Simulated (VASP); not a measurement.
## Geometry relaxation of SnGe₁₈H₃ (part 1 of 4)

SnGe₁₈H₃ (slab, 66 atoms in the cell), computed with Kohn-Sham DFT of a periodic cell, PBE, VASP PAW PBE potentials, minimal (VASP 6.6.1).

The run did not end well.

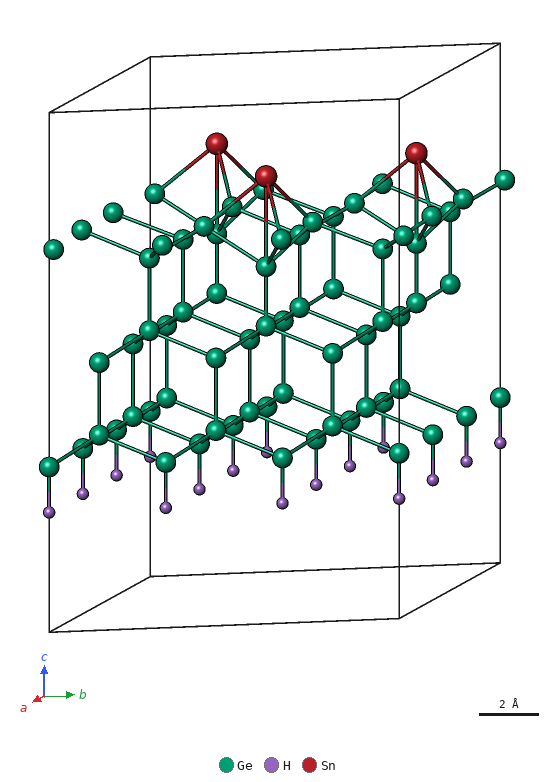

The input geometry (ball-and-stick view of the cell of the calculation, with the vacuum cut short, seen slightly off an axis). An atom can appear more than once, as a periodic image.

INCAR
```
SYSTEM = SnGe18H3
ALGO = Fast
EDIFF = 1E-6
EDIFFG = -0.02
ENCUT = 300
GGA = PE
IBRION = 2
ISIF = 2
ISMEAR = 0
KPAR = 2
LASPH = .TRUE.
LCHARG = .FALSE.
LREAL = .FALSE.
LWAVE = .FALSE.
NELM = 80
NSW = 60
PREC = Accurate
SIGMA = 0.03
```

KPOINTS
```
k-points
0
G
  3 3 1
  0 0 0
```

POSCAR
```
SnGe18H3
1.0
   12.2230478200      0.0000000000      0.0000000000
   -6.1115239100     10.5854699200      0.0000000000
    0.0000000000      0.0000000000     22.0450575600
Ge H Sn
54 9 3
Selective dynamics
Direct
    0.0075575300      0.0151150600      0.7051493300  T T T
    0.0075575300      0.3257758000      0.7051493300  T T T
   -0.0151150600      0.6591091400      0.7051493300  T T T
    0.3408908600     -0.0075575300      0.7051493300  T T T
    0.3182182700      0.3257758000      0.7051493300  T T T
    0.3408908600      0.6817817300      0.7051493300  T T T
    0.6515516100     -0.0075575300      0.7051493300  T T T
    0.6742242000      0.3484483900      0.7051493300  T T T
    0.6742242000      0.6591091400      0.7051493300  T T T
    0.1111111100      0.2222222200      0.6470105300  T T T
    0.1111111100      0.5555555600      0.6674232700  T T T
    0.1111111100      0.8888888900      0.6674232700  T T T
    0.4444444400      0.2222222200      0.6674232700  T T T
    0.4444444400      0.5555555600      0.6674232700  T T T
    0.4444444400      0.8888888900      0.6470105300  T T T
    0.7777777800      0.2222222200      0.6674232700  T T T
    0.7777777800      0.5555555600      0.6470105300  T T T
    0.7777777800      0.8888888900      0.6674232700  T T T
    0.1111111100      0.2222222200      0.5542451100  T T T
    0.1111111100      0.5555555600      0.5542451100  T T T
    0.1111111100      0.8888888900      0.5542451100  T T T
    0.4444444400      0.2222222200      0.5542451100  T T T
    0.4444444400      0.5555555600      0.5542451100  T T T
    0.4444444400      0.8888888900      0.5542451100  T T T
    0.7777777800      0.2222222200      0.5542451100  T T T
    0.7777777800      0.5555555600      0.5542451100  T T T
    0.7777777800      0.8888888900      0.5542451100  T T T
    0.2222222200      0.1111111100      0.5165190500  T T T
    0.2222222200      0.4444444400      0.5165190500  T T T
    0.2222222200      0.7777777800      0.5165190500  T T T
    0.5555555600      0.1111111100      0.5165190500  T T T
    0.5555555600      0.4444444400      0.5165190500  T T T
    0.5555555600      0.7777777800      0.5165190500  T T T
    0.8888888900      0.1111111100      0.5165190500  T T T
    0.8888888900      0.4444444400      0.5165190500  T T T
    0.8888888900      0.7777777800      0.5165190500  T T T
    0.2222222200      0.1111111100      0.4033408900  F F F
    0.2222222200      0.4444444400      0.4033408900  F F F
    0.2222222200      0.7777777800      0.4033408900  F F F
    0.5555555600      0.1111111100      0.4033408900  F F F
    0.5555555600      0.4444444400      0.4033408900  F F F
    0.5555555600      0.7777777800      0.4033408900  F F F
    0.8888888900      0.1111111100      0.4033408900  F F F
    0.8888888900      0.4444444400      0.4033408900  F F F
    0.8888888900      0.7777777800      0.4033408900  F F F
    0.0000000000      0.0000000000      0.3656148300  F F F
    0.0000000000      0.3333333300      0.3656148300  F F F
    0.0000000000      0.6666666700      0.3656148300  F F F
    0.3333333300      0.0000000000      0.3656148300  F F F
    0.3333333300      0.3333333300      0.3656148300  F F F
    0.3333333300      0.6666666700      0.3656148300  F F F
    0.6666666700      0.0000000000      0.3656148300  F F F
    0.6666666700      0.3333333300      0.3656148300  F F F
    0.6666666700      0.6666666700      0.3656148300  F F F
    0.0000000000      0.0000000000      0.2948506700  F F F
    0.0000000000      0.3333333300      0.2948506700  F F F
    0.0000000000      0.6666666700      0.2948506700  F F F
    0.3333333300      0.0000000000      0.2948506700  F F F
    0.3333333300      0.3333333300      0.2948506700  F F F
    0.3333333300      0.6666666700      0.2948506700  F F F
    0.6666666700      0.0000000000      0.2948506700  F F F
    0.6666666700      0.3333333300      0.2948506700  F F F
    0.6666666700      0.6666666700      0.2948506700  F F F
    0.1111111100      0.2222222200      0.7877075200  T T T
    0.4444444400      0.8888888900      0.7877075200  T T T
    0.7777777800      0.5555555600      0.7877075200  T T T
```

Machine: 8 threads of Intel Xeon @ 2.50GHz (Skylake/Cascade Lake), 128 GiB of memory available, shared host.

Launch command:
```bash
cat potpaw_PBE.64/Ge/POTCAR potpaw_PBE.64/H/POTCAR potpaw_PBE.64/Sn/POTCAR > POTCAR
mpirun -np 8 vasp_std > vasp.out
```

OSZICAR
```
N       E                     dE             d eps       ncg     rms          rms(c)
DAV:   1     0.101965071594E+04    0.10197E+04   -0.57485E+04   936   0.749E+02
DAV:   2    -0.145741544629E+03   -0.11654E+04   -0.11293E+04  1192   0.166E+02
DAV:   3    -0.273147425940E+03   -0.12741E+03   -0.12542E+03  1080   0.591E+01
DAV:   4    -0.277993964623E+03   -0.48465E+01   -0.48021E+01  1232   0.115E+01
DAV:   5    -0.278127655977E+03   -0.13369E+00   -0.13334E+00  1208   0.187E+00    0.174E+01
RMM:   6    -0.273837587252E+03    0.42901E+01   -0.47170E+00   912   0.269E+00    0.103E+01
RMM:   7    -0.272564914490E+03    0.12727E+01   -0.67300E+00   934   0.358E+00    0.211E+00
RMM:   8    -0.272470328600E+03    0.94586E-01   -0.58959E-01   919   0.146E+00    0.915E-01
RMM:   9    -0.272454897171E+03    0.15431E-01   -0.16752E-01  1011   0.683E-01    0.492E-01
RMM:  10    -0.272450682252E+03    0.42149E-02   -0.66849E-02   928   0.380E-01    0.179E-01
RMM:  11    -0.272450271753E+03    0.41050E-03   -0.23639E-02   996   0.214E-01    0.144E-01
RMM:  12    -0.272448804466E+03    0.14673E-02   -0.92260E-03   912   0.139E-01    0.111E-01
RMM:  13    -0.272448275804E+03    0.52866E-03   -0.29432E-03   945   0.750E-02    0.418E-02
RMM:  14    -0.272449920068E+03   -0.16443E-02   -0.14232E-03   948   0.484E-02    0.288E-02
RMM:  15    -0.272450985355E+03   -0.10653E-02   -0.40922E-04   939   0.311E-02    0.183E-02
RMM:  16    -0.272452641668E+03   -0.16563E-02   -0.29808E-04   929   0.218E-02    0.976E-03
RMM:  17    -0.272453247956E+03   -0.60629E-03   -0.79881E-05   986   0.112E-02    0.970E-03
RMM:  18    -0.272453991546E+03   -0.74359E-03   -0.11187E-04   938   0.115E-02    0.377E-03
RMM:  19    -0.272454083237E+03   -0.91691E-04   -0.14855E-05   759   0.449E-03    0.303E-03
RMM:  20    -0.272454115658E+03   -0.32421E-04   -0.80056E-06   746   0.293E-03    0.750E-04
RMM:  21    -0.272454124691E+03   -0.90326E-05   -0.18163E-06   604   0.147E-03    0.431E-04
RMM:  22    -0.272454126586E+03   -0.18946E-05   -0.55629E-07   450   0.910E-04    0.483E-04
RMM:  23    -0.272454126761E+03   -0.17546E-06   -0.16163E-07   327   0.632E-04
   1 F= -.27245413E+03 E0= -.27244522E+03  d E =-.272454E+03
       N       E                     dE             d eps       ncg     rms          rms(c)
DAV:   1    -0.272103180704E+03    0.35095E+00   -0.18049E+02   992   0.247E+01    0.483E+00
RMM:   2    -0.273959717738E+03   -0.18565E+01   -0.19966E+01   913   0.685E+00    0.204E+00
RMM:   3    -0.274166301535E+03   -0.20658E+00   -0.24872E+00   938   0.244E+00    0.145E+00
RMM:   4    -0.274189724883E+03   -0.23423E-01   -0.36708E-01   990   0.966E-01    0.900E-01
RMM:   5    -0.274191784095E+03   -0.20592E-02   -0.68375E-02   930   0.453E-01    0.169E-01
RMM:   6    -0.274193148470E+03   -0.13644E-02   -0.19752E-02  1096   0.214E-01    0.783E-02
RMM:   7    -0.274193279114E+03   -0.13064E-03   -0.32586E-03   937   0.830E-02    0.458E-02
RMM:   8    -0.274193430459E+03   -0.15135E-03   -0.62396E-04  1005   0.403E-02    0.219E-02
RMM:   9    -0.274193641837E+03   -0.21138E-03   -0.22375E-04   978   0.215E-02    0.749E-03
RMM:  10    -0.274193708014E+03   -0.66177E-04   -0.69707E-05  1062   0.106E-02    0.860E-03
RMM:  11    -0.274193790077E+03   -0.82064E-04   -0.25965E-05   895   0.639E-03    0.281E-03
RMM:  12    -0.274193832674E+03   -0.42597E-04   -0.48602E-06   669   0.292E-03    0.196E-03
RMM:  13    -0.274193912052E+03   -0.79378E-04   -0.77926E-06   737   0.295E-03    0.179E-03
RMM:  14    -0.274193926269E+03   -0.14217E-04   -0.20172E-06   596   0.150E-03    0.110E-03
RMM:  15    -0.274193938813E+03   -0.12544E-04   -0.15521E-06   575   0.134E-03    0.377E-04
RMM:  16    -0.274193939938E+03   -0.11253E-05   -0.18752E-07   345   0.628E-04    0.311E-04
RMM:  17    -0.274193940990E+03   -0.10520E-05   -0.20092E-07   309   0.597E-04    0.128E-04
RMM:  18    -0.274193941048E+03   -0.57566E-07   -0.19824E-08   215   0.453E-04
   2 F= -.27419394E+03 E0= -.27418751E+03  d E =-.173981E+01
       N       E                     dE             d eps       ncg     rms          rms(c)
DAV:   1    -0.275034812819E+03   -0.84087E+00   -0.43334E+01   928   0.116E+01    0.251E+00
RMM:   2    -0.275327694298E+03   -0.29288E+00   -0.32113E+00   912   0.291E+00    0.765E-01
RMM:   3    -0.275382604056E+03   -0.54910E-01   -0.54335E-01   945   0.111E+00    0.477E-01
RMM:   4    -0.275386538381E+03   -0.39343E-02   -0.65012E-02   992   0.406E-01    0.221E-01
RMM:   5    -0.275387086238E+03   -0.54786E-03   -0.10040E-02   977   0.169E-01    0.376E-02
RMM:   6    -0.275387306773E+03   -0.22053E-03   -0.23522E-03  1094   0.722E-02    0.222E-02
RMM:   7    -0.275387371215E+03   -0.64442E-04   -0.29201E-04  1002   0.249E-02    0.934E-03
RMM:   8    -0.275387402273E+03   -0.31058E-04   -0.56590E-05   953   0.117E-02    0.610E-03
RMM:   9    -0.275387458958E+03   -0.56685E-04   -0.18270E-05   878   0.662E-03    0.229E-03
RMM:  10    -0.275387488123E+03   -0.29165E-04   -0.68022E-06   763   0.339E-03    0.189E-03
RMM:  11    -0.275387539259E+03   -0.51136E-04   -0.88203E-06   742   0.329E-03    0.106E-03
RMM:  12    -0.275387548962E+03   -0.97030E-05   -0.20844E-06   589   0.155E-03    0.678E-04
RMM:  13    -0.275387564607E+03   -0.15646E-04   -0.28965E-06   595   0.153E-03    0.338E-04
RMM:  14    -0.275387566398E+03   -0.17902E-05   -0.31618E-07   362   0.697E-04    0.236E-04
RMM:  15    -0.275387567831E+03   -0.14336E-05   -0.37475E-07   356   0.698E-04    0.784E-05
RMM:  16    -0.275387567868E+03   -0.36291E-07   -0.29362E-08   231   0.486E-04
   3 F= -.27538757E+03 E0= -.27538354E+03  d E =-.293344E+01
       N       E                     dE             d eps       ncg     rms          rms(c)
DAV:   1    -0.275387637844E+03   -0.70012E-04   -0.21060E-02  1048   0.262E-01    0.537E-02
RMM:   2    -0.275387777040E+03   -0.13920E-03   -0.15793E-03   912   0.628E-02    0.216E-02
RMM:   3    -0.275387799118E+03   -0.22078E-04   -0.26903E-04   936   0.245E-02    0.849E-03
RMM:   4    -0.275387801684E+03   -0.25663E-05   -0.37608E-05   945   0.943E-03    0.415E-03
RMM:   5    -0.275387801985E+03   -0.30055E-06   -0.51759E-06   695   0.380E-03
   4 F= -.27538780E+03 E0= -.27538342E+03  d E =-.293368E+01
       N       E                     dE             d eps       ncg     rms          rms(c)
DAV:   1    -0.275589438645E+03   -0.20164E+00   -0.35362E+00   912   0.347E+00    0.679E-01
RMM:   2    -0.275612678839E+03   -0.23240E-01   -0.27377E-01   912   0.926E-01    0.221E-01
RMM:   3    -0.275616931016E+03   -0.42522E-02   -0.44836E-02   957   0.374E-01    0.106E-01
```

Parts of OUTCAR
```
SYSTEM = SnGe18H3
   EDIFF = 1E-6
   EDIFFG = -0.02
   ENCUT = 300
   GGA = PE
   IBRION = 2
   ISIF = 2
   ISMEAR = 0
   LASPH = .TRUE.
   LREAL = .FALSE.
   NELM = 80
   NSW = 60
   PREC = Accurate

 ion  position               nearest neighbor table
   1  0.008  0.015  0.705-  10 2.54  18 2.57  12 2.57  64 2.85
   2  0.008  0.326  0.705-  10 2.54  16 2.57  11 2.57  64 2.85
   3  0.985  0.659  0.705-  17 2.54  12 2.57  11 2.57  66 2.85
   4  0.341  0.992  0.705-  15 2.54  13 2.57  12 2.57  65 2.85
   5  0.318  0.326  0.705-  10 2.54  13 2.57  14 2.57  64 2.85
   6  0.341  0.682  0.705-  15 2.54  14 2.57  11 2.57  65 2.85
   7  0.652  0.992  0.705-  15 2.54  16 2.57  18 2.57  65 2.85
   8  0.674  0.348  0.705-  17 2.54  16 2.57  13 2.57  66 2.85
   9  0.674  0.659  0.705-  17 2.54  18 2.57  14 2.57  66 2.85
  10  0.111  0.222  0.647-  19 2.05   1 2.54   5 2.54   2 2.54  64 3.10
  11  0.111  0.556  0.667-  20 2.50   6 2.57   3 2.57   2 2.57
  12  0.111  0.889  0.667-  21 2.50   3 2.57   1 2.57   4 2.57
  13  0.444  0.222  0.667-  22 2.50   4 2.57   5 2.57   8 2.57
  14  0.444  0.556  0.667-  23 2.50   6 2.57   5 2.57   9 2.57
  15  0.444  0.889  0.647-  24 2.05   6 2.54   4 2.54   7 2.54  65 3.10
  16  0.778  0.222  0.667-  25 2.50   7 2.57   8 2.57   2 2.57
  17  0.778  0.556  0.647-  26 2.05   9 2.54   3 2.54   8 2.54  66 3.10
  18  0.778  0.889  0.667-  27 2.50   9 2.57   1 2.57   7 2.57
  19  0.111  0.222  0.554-  10 2.05  29 2.50  28 2.50  34 2.50
  20  0.111  0.556  0.554-  11 2.50  30 2.50  35 2.50  29 2.50
  21  0.111  0.889  0.554-  12 2.50  28 2.50  30 2.50  36 2.50
  22  0.444  0.222  0.554-  13 2.50  32 2.50  28 2.50  31 2.50
  23  0.444  0.556  0.554-  14 2.50  33 2.50  29 2.50  32 2.50
  24  0.444  0.889  0.554-  15 2.05  31 2.50  30 2.50  33 2.50
  25  0.778  0.222  0.554-  16 2.50  35 2.50  34 2.50  31 2.50
  26  0.778  0.556  0.554-  17 2.05  36 2.50  32 2.50  35 2.50
  27  0.778  0.889  0.554-  18 2.50  34 2.50  36 2.50  33 2.50
  28  0.222  0.111  0.517-  37 2.50  21 2.50  19 2.50  22 2.50
  29  0.222  0.444  0.517-  38 2.50  19 2.50  23 2.50  20 2.50
  30  0.222  0.778  0.517-  39 2.50  20 2.50  21 2.50  24 2.50
  31  0.556  0.111  0.517-  40 2.50  24 2.50  25 2.50  22 2.50
  32  0.556  0.444  0.517-  41 2.50  22 2.50  26 2.50  23 2.50
  33  0.556  0.778  0.517-  42 2.50  23 2.50  27 2.50  24 2.50
  34  0.889  0.111  0.517-  43 2.50  27 2.50  25 2.50  19 2.50
  35  0.889  0.444  0.517-  44 2.50  25 2.50  20 2.50  26 2.50
  36  0.889  0.778  0.517-  45 2.50  26 2.50  27 2.50  21 2.50
  37  0.222  0.111  0.403-  28 2.50  50 2.50  46 2.50  49 2.50
  38  0.222  0.444  0.403-  29 2.50  47 2.50  50 2.50  51 2.50
  39  0.222  0.778  0.403-  30 2.50  49 2.50  48 2.50  51 2.50
  40  0.556  0.111  0.403-  31 2.50  53 2.50  52 2.50  49 2.50
  41  0.556  0.444  0.403-  32 2.50  53 2.50  54 2.50  50 2.50
  42  0.556  0.778  0.403-  33 2.50  52 2.50  54 2.50  51 2.50
  43  0.889  0.111  0.403-  34 2.50  47 2.50  52 2.50  46 2.50
  44  0.889  0.444  0.403-  35 2.50  53 2.50  47 2.50  48 2.50
  45  0.889  0.778  0.403-  36 2.50  46 2.50  54 2.50  48 2.50
  46  0.000  0.000  0.366-  55 1.56  45 2.50  37 2.50  43 2.50
  47  0.000  0.333  0.366-  56 1.56  43 2.50  38 2.50  44 2.50
  48  0.000  0.667  0.366-  57 1.56  39 2.50  45 2.50  44 2.50
  49  0.333  0.000  0.366-  58 1.56  39 2.50  37 2.50  40 2.50
  50  0.333  0.333  0.366-  59 1.56  37 2.50  38 2.50  41 2.50
  51  0.333  0.667  0.366-  60 1.56  39 2.50  38 2.50  42 2.50
  52  0.667  0.000  0.366-  61 1.56  42 2.50  43 2.50  40 2.50
  53  0.667  0.333  0.366-  62 1.56  40 2.50  41 2.50  44 2.50
  54  0.667  0.667  0.366-  63 1.56  45 2.50  42 2.50  41 2.50
  55  0.000  0.000  0.295-  46 1.56
  56  0.000  0.333  0.295-  47 1.56
  57  0.000  0.667  0.295-  48 1.56
  58  0.333  0.000  0.295-  49 1.56
  59  0.333  0.333  0.295-  50 1.56
  60  0.333  0.667  0.295-  51 1.56
  61  0.667  0.000  0.295-  52 1.56
  62  0.667  0.333  0.295-  53 1.56
  63  0.667  0.667  0.295-  54 1.56
  64  0.111  0.222  0.788-   1 2.85   5 2.85   2 2.85  10 3.10
  65  0.444  0.889  0.788-   6 2.85   4 2.85   7 2.85  15 3.10
  66  0.778  0.556  0.788-   3 2.85   9 2.85   8 2.85  17 3.10

  LATTYP: Found a hexagonal cell.
 ALAT       =    12.2230478200
 C/A-ratio  =     1.8035646988

  Lattice vectors:

 A1 = (  12.2230478200,   0.0000000000,   0.0000000000)
 A2 = (  -6.1115239100,  10.5854699200,   0.0000000000)
 A3 = (   0.0000000000,   0.0000000000,  22.0450575600)

Analysis of symmetry for initial positions (statically):
=====================================================================
 Subroutine PRICEL returns following result:

  LATTYP: Found a hexagonal cell.
 ALAT       =     7.0569798780
 C/A-ratio  =     3.1238657246

  Lattice vectors:

 A1 = (  -6.1115237878,  -3.5284900439,   0.0000000000)
 A2 = (   6.1115238489,  -3.5284899380,   0.0000000000)
 A3 = (   0.0000000000,   0.0000000000,  22.0450575600)

   3 primitive cells build up your supercell.

 Routine SETGRP: Setting up the symmetry group for a
 hexagonal supercell.

 Subroutine GETGRP returns: Found  6 space group operations
 (whereof  2 operations were pure point group operations)
 out of a pool of 24 trial point group operations.

The static configuration has the point symmetry C_1h.
 The point group associated with its full space group is C_3v.

Analysis of symmetry for dynamics (positions and initial velocities):
=====================================================================
 Subroutine PRICEL returns following result:

  LATTYP: Found a hexagonal cell.
 ALAT       =     7.0569798780
 C/A-ratio  =     3.1238657246

  Lattice vectors:

 A1 = (  -6.1115237878,  -3.5284900439,   0.0000000000)
 A2 = (   6.1115238489,  -3.5284899380,   0.0000000000)
 A3 = (   0.0000000000,   0.0000000000,  22.0450575600)

   3 primitive cells build up your supercell.

 Routine SETGRP: Setting up the symmetry group for a
 hexagonal supercell.

 Subroutine GETGRP returns: Found  6 space group operations
 (whereof  2 operations were pure point group operations)
 out of a pool of 24 trial point group operations.

The dynamic configuration has the point symmetry C_1h.
 The point group associated with its full space group is C_3v.

Analysis of constrained symmetry for selective dynamics:
=====================================================================
 Subroutine PRICEL returns following result:
```

Cost: the PBE relaxation behind this (66 atoms in its input) was stopped at its time limit after 41 min of wall time on 8 MPI ranks of Intel Xeon Platinum 8259CL (Skylake/Cascade Lake). The machine was shared, so the time is rough.
